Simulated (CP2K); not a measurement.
# PBE/DZVP-MOLOPT-SR-GTH (core potential) run of SnH3OF (SMILES [OH][SnH2][F])

What is the vertical singlet–triplet gap of SnH3OF at PBE/DZVP-MOLOPT-SR-GTH (core potential)? 

Program for the calculation: CP2K 2026.2.

1 further run of the same task is left out (set aside as unsound or not needed).

### 1 The system as given

The species is SnH3OF (6 atoms), meant as a singlet with charge 0. As SMILES, `[OH][SnH2][F]`. Geometry: relaxed at PBE0-D4/def2-TZVP. This is one conformer, not always the lowest.

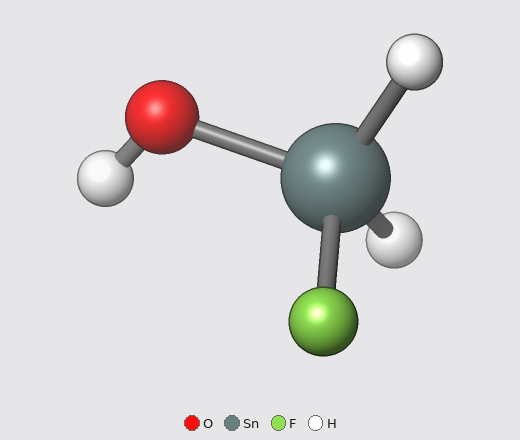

The structure, seen from a chosen angle (oxygen red, tin teal, fluorine green, hydrogen white).

### 2 The energy at PBE/DZVP-MOLOPT-SR-GTH (core potential)

molecule.xyz

```xyz
6

O     -1.414400    -0.333000    -0.425000
Sn     0.302300     0.255900     0.283700
F      1.409100    -1.315100     0.302100
H     -1.368600    -0.685700    -1.316700
H      1.096100     1.317100    -0.782100
H      0.017500     0.696700     1.891900
```

job.inp

```
&GLOBAL
  PROJECT_NAME job
  RUN_TYPE ENERGY
  PRINT_LEVEL MEDIUM
&END GLOBAL

&FORCE_EVAL
  METHOD Quickstep
  &DFT
    BASIS_SET_FILE_NAME BASIS_MOLOPT
    POTENTIAL_FILE_NAME GTH_POTENTIALS
    &QS
      METHOD GPW
      EPS_DEFAULT 1.0E-10
    &END QS
    ! real-space grids
    &MGRID
      CUTOFF 400
      REL_CUTOFF 50
      NGRIDS 4
    &END MGRID
    ! isolated system
    &POISSON
      PERIODIC NONE
      POISSON_SOLVER MULTIPOLE
    &END POISSON
    &SCF
      SCF_GUESS ATOMIC
      EPS_SCF 1.0E-06
      MAX_SCF 100
      ADDED_MOS 10
      &DIAGONALIZATION
        ALGORITHM STANDARD
      &END DIAGONALIZATION
      &MIXING
        METHOD PULAY_MIXING
        ALPHA 0.4
        NBUFFER 4
      &END MIXING
    &END SCF
    ! functional
    &XC
      &XC_FUNCTIONAL PBE
      &END XC_FUNCTIONAL
    &END XC
    &PRINT
      &MOMENTS
        PERIODIC F
        REFERENCE COM
        MAX_MOMENT 1
      &END MOMENTS
      &MO ON
        ENERGIES T
        OCCUPATION_NUMBERS T
        NDIGITS 6
        &EACH
          QS_SCF 0
        &END EACH
        ADD_LAST NUMERIC
      &END MO
      &HIRSHFELD OFF
      &END HIRSHFELD
    &END PRINT
  &END DFT
  ! atoms, cell and kinds
  &SUBSYS
    ! vacuum box
    &CELL
      ABC 9.8 9.6 10.2
      PERIODIC NONE
    &END CELL
    &TOPOLOGY
      COORD_FILE_NAME molecule.xyz
      COORD_FILE_FORMAT XYZ
      &CENTER_COORDINATES
      &END CENTER_COORDINATES
    &END TOPOLOGY
    &KIND O
      BASIS_SET DZVP-MOLOPT-SR-GTH-q6
      POTENTIAL GTH-PBE-q6
    &END KIND
    &KIND Sn
      BASIS_SET DZVP-MOLOPT-SR-GTH-q4
      POTENTIAL GTH-PBE-q4
    &END KIND
    &KIND F
      BASIS_SET DZVP-MOLOPT-SR-GTH-q7
      POTENTIAL GTH-PBE-q7
    &END KIND
    &KIND H
      BASIS_SET DZVP-MOLOPT-SR-GTH-q1
      POTENTIAL GTH-PBE-q1
    &END KIND
  &END SUBSYS
&END FORCE_EVAL
```

The run is started by

```console
$ OMP_NUM_THREADS=1 cp2k.psmp -i job.inp > job.out 2>&1
```

What it wrote:

```text
CP2K| version string:                                       CP2K version 2026.2
[...]
 GLOBAL| Method name                                                        CP2K
[...]
 GLOBAL| Run type                                                         ENERGY
[...]
 DFT| Spin restricted Kohn-Sham (RKS) calculation                            RKS
 DFT| Multiplicity                                                             1
[...]
 DFT| Charge                                                                   0
[...]
 FUNCTIONAL| PBE:
 QS| Method:                                                                 GPW
[...]
 QS| Density cutoff [a.u.]:                                                200.0
[...]
 QS| Relative density cutoff [a.u.]:                                        25.0
[...]
                             - Atoms:                                          6
[...]
                             - Spherical basis functions:                     54
[...]
 Number of electrons:                                                         20
[...]
     1 NoMix/Diag. 0.40E+00    0.9     0.74181187       -44.9971345241 -4.50E+01
[...]
    20 Pulay/Diag. 0.40E+00    1.1     0.00000055       -45.5091021203  3.77E-06
  *** SCF run converged in    20 steps ***
[...]
  Overlap energy of the core charge distribution:               0.00000148521972
  Self energy of the core charge distribution:               -117.53041980752698
  Core Hamiltonian energy:                                     33.08864721176175
  Hartree energy:                                              49.20071210626869
  Exchange-correlation energy:                                -10.26804311603987
  Total energy:                                               -45.50910212031668
[...]
                     Mulliken Population Analysis
 #  Atom  Element  Kind  Atomic population                           Net charge
       1     O        1          6.565804                             -0.565804
       2     Sn       2          3.195634                              0.804366
       3     F        3          7.536063                             -0.536063
       4     H        4          0.861091                              0.138909
       5     H        4          0.920905                              0.079095
       6     H        4          0.920504                              0.079496
 # Total charge                             20.000000                  0.000000
[...]
  Dipole moment [Debye]
    X=  0.5552044E-01 Y=  0.2511485E+01 Z= -0.5175770E+00  Total=      2.5648635
 ENERGY| Total FORCE_EVAL ( QS ) energy [hartree]            -45.509102120316683
[...]
```

Run time: 21 s. Hardware: 1 thread of Arm Neoverse V2, shared host; peak memory 1 GiB.

### 3 The triplet at the same level

molecule.xyz is that of step 2.

mol.inp

```
&GLOBAL
   PROJECT_NAME mol
   RUN_TYPE ENERGY
   PRINT_LEVEL MEDIUM
&END GLOBAL

&FORCE_EVAL
   METHOD QUICKSTEP
   &DFT
      BASIS_SET_FILE_NAME BASIS_MOLOPT
      POTENTIAL_FILE_NAME GTH_POTENTIALS
      MULTIPLICITY 3
      UKS T
      &QS
         METHOD GPW
         EPS_DEFAULT 1.0E-10
      &END QS
      ! real-space grids
      &MGRID
         CUTOFF 400
         REL_CUTOFF 50
         NGRIDS 4
      &END MGRID
      &POISSON
         PERIODIC NONE
         POISSON_SOLVER MULTIPOLE
      &END POISSON
      &SCF
         SCF_GUESS ATOMIC
         EPS_SCF 1.0E-06
         MAX_SCF 40
         &OT
            MINIMIZER DIIS
            PRECONDITIONER FULL_ALL
         &END OT
         &OUTER_SCF
            EPS_SCF 1.0E-06
            MAX_SCF 6
         &END OUTER_SCF
      &END SCF
      ! exchange and correlation
      &XC
         &XC_FUNCTIONAL PBE
         &END XC_FUNCTIONAL
      &END XC
      ! extra output
      &PRINT
         &MOMENTS
            PERIODIC F
            REFERENCE COM
            MAX_MOMENT 1
         &END MOMENTS
         &MO_CUBES
            NLUMO 3
            NHOMO -1
            WRITE_CUBE F
         &END MO_CUBES
         &HIRSHFELD OFF
         &END HIRSHFELD
      &END PRINT
   &END DFT
   ! atoms, cell and kinds
   &SUBSYS
      ! box in angstrom
      &CELL
         ABC 9.8 9.6 10.2
         PERIODIC NONE
      &END CELL
      &TOPOLOGY
         COORD_FILE_NAME molecule.xyz
         COORD_FILE_FORMAT XYZ
         &CENTER_COORDINATES
         &END CENTER_COORDINATES
      &END TOPOLOGY
      &KIND O
         BASIS_SET DZVP-MOLOPT-SR-GTH-q6
         POTENTIAL GTH-PBE-q6
      &END KIND
      &KIND Sn
         BASIS_SET DZVP-MOLOPT-SR-GTH-q4
         POTENTIAL GTH-PBE-q4
      &END KIND
      &KIND F
         BASIS_SET DZVP-MOLOPT-SR-GTH-q7
         POTENTIAL GTH-PBE-q7
      &END KIND
      &KIND H
         BASIS_SET DZVP-MOLOPT-SR-GTH-q1
         POTENTIAL GTH-PBE-q1
      &END KIND
   &END SUBSYS
&END FORCE_EVAL
```

The run is started by

```console
$ OMP_NUM_THREADS=1 cp2k.psmp -i mol.inp -o mol.out
```

What it wrote:

```text
CP2K| version string:                                       CP2K version 2026.2
[...]
 GLOBAL| Method name                                                        CP2K
[...]
 GLOBAL| Run type                                                         ENERGY
[...]
 DFT| Spin unrestricted (spin-polarized) Kohn-Sham calculation               UKS
 DFT| Multiplicity                                                             3
[...]
 DFT| Charge                                                                   0
[...]
 FUNCTIONAL| PBE:
 QS| Method:                                                                 GPW
[...]
 QS| Density cutoff [a.u.]:                                                200.0
[...]
 QS| Relative density cutoff [a.u.]:                                        25.0
[...]
                             - Atoms:                                          6
[...]
                             - Spherical basis functions:                     54
[...]
 Number of electrons:                                                         11
[...]
     1 OT DIIS     0.15E+00    1.6     0.14602284       -42.8921401634 -4.29E+01
[...]
     9 OT DIIS     0.15E+00    1.7     0.00000077       -45.2893442758 -5.82E-10
  *** SCF run converged in     9 steps ***
[...]
  Overlap energy of the core charge distribution:               0.00000148521972
  Self energy of the core charge distribution:               -117.53041980752698
  Core Hamiltonian energy:                                     33.24580071793814
  Hartree energy:                                              49.20130868270021
  Exchange-correlation energy:                                -10.20603535413790
  Total energy:                                               -45.28934427580681
[...]
                     Mulliken Population Analysis
 #  Atom  Element  Kind  Atomic population (alpha,beta) Net charge  Spin moment
       1     O        1         3.376139     2.785433    -0.161572     0.590705
       2     Sn       2         2.296371     1.410791     0.292838     0.885580
       3     F        3         3.774414     3.681146    -0.455560     0.093268
       4     H        4         0.426896     0.404778     0.168326     0.022119
       5     H        4         0.598426     0.319431     0.082143     0.278995
       6     H        4         0.527754     0.398421     0.073825     0.129333
 # Total charge and spin       11.000000     9.000000     0.000000     2.000000
[...]
  Dipole moment [Debye]
    X= -0.7631750E+00 Y=  0.1949359E+01 Z= -0.6302522E+00  Total=      2.1862418
[...]
 HOMO - LUMO gap [eV] :    0.466956
 ENERGY| Total FORCE_EVAL ( QS ) energy [hartree]            -45.289344275806812
[...]
```

It took 2.6 min on 1 thread of Arm Neoverse V2, shared host; peak memory 0.95 GiB.

### 4 Outcome

Level: PBE/DZVP-MOLOPT-SR-GTH (core potential).

| quantity | value |
| --- | --- |
| singlet: total energy | -45.50910 Eh |
| singlet: dipole moment | 2.56 D |
| singlet: HOMO energy | -7.25 eV |
| singlet: LUMO energy | -1.18 eV |
| singlet: HOMO–LUMO gap | 6.07 eV |
| triplet: total energy | -45.28934 Eh |
| triplet: dipole moment | 2.19 D |
| triplet: HOMO energy (highest over α and β) | -1.97 eV |
| triplet: ⟨S²⟩ | 2.005 |
| vertical energy of the triplet above the singlet | 5.980 eV |

At this shape the triplet lies 5.98 eV (577 kJ/mol) above the singlet.
